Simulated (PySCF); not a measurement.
C7H10OSSi

Input file:

```
{"job": {"kind": "nmr", "xc": "PBE0", "basis": "pcSseg-1"}, "charge": 0, "multiplicity": 1}
C      2.547769    -1.412009    -0.294680
C      1.474180    -0.376343    -0.436455
C      1.656735     0.737400    -1.245782
C      0.654412     1.677146    -1.386905
C     -0.552637     1.523081    -0.722463
S     -1.818816     2.738857    -0.915113
C     -0.754432     0.405356     0.095487
O     -1.941071     0.276249     0.732891
Si    -2.557492    -0.837885     1.748242
C      0.262677    -0.525864     0.225277
H      3.530771    -0.971662    -0.442681
H      2.511837    -1.876800     0.687680
H      2.411887    -2.193668    -1.042851
H      2.590556     0.873141    -1.769894
H      0.796860     2.543573    -2.014333
H     -2.677501     2.121729    -0.108161
H     -1.756066    -0.921818     2.969705
H     -3.866039    -0.236544     1.950131
H     -2.610131    -2.151377     1.105504
H      0.091351    -1.381885     0.861367
```

Command:

```sh
OMP_NUM_THREADS=1 python probes_run.py task.json out
```

Geometry: GFN2-xTB.

Method: PBE0/pcSseg-1, SCF density, gas phase, non-relativistic in PySCF.

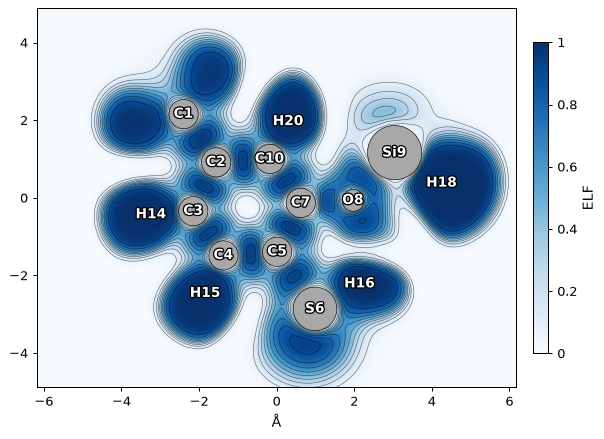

Figure 1. Electron localisation function on the plane of atoms C3, C2 and C10. Grey discs cover the atomic cores.

Q: Interpret the plot.

A:
- The plane passes through C, S, O, Si and H nuclei.
- C–O (1.35 Å): the ELF peaks at about 0.85 between the atoms; a shared but strongly polarised pair.
- C–C (1.38 Å): the ELF peaks at about 0.95 between the atoms: localised, covalent bonding.
- Si–O (1.63 Å): the ELF peaks at about 0.85 between the atoms, as expected for a shared but strongly polarised pair.
- C–S (1.77 Å): the ELF peaks at about 0.95 between the atoms; a covalent bond.
- C–H (1.08 Å): the ELF climbs to about 1 towards the hydrogen, as it does in any bond to H: an ordinary covalent bond to hydrogen.
- The ELF also peaks beside S6 and O8, away from the bonds: lone-pair regions.

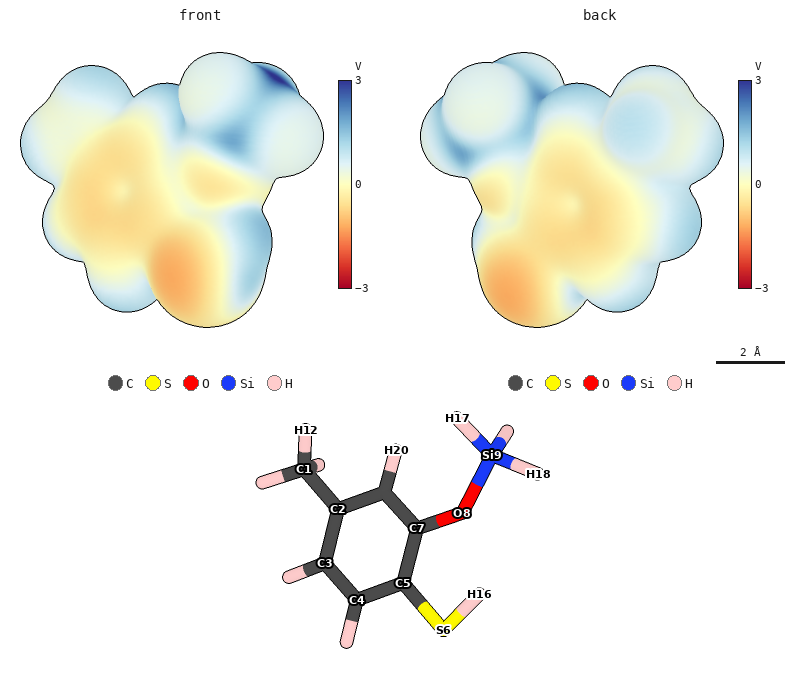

Figure 2. The molecular electrostatic potential painted on the density surface at 0.004 e/bohr³, seen from the front and from behind; red is negative and blue positive. The bare structure is drawn below in the same view.

Q: Which sites attract a positive test charge, and which a negative one?

A: A positive charge is drawn to the negative regions and a negative charge to the positive ones. The most negative region (about −1.2 V) lies over S6, the most positive (about +2.6 V) over Si9.

Timing: the PBE0/pcSseg-1 NMR shielding run behind this (20 atoms in its input) took 76 s of wall time on one thread of Arm Neoverse V1, with a peak memory of 1 GiB. The host was shared with other jobs.
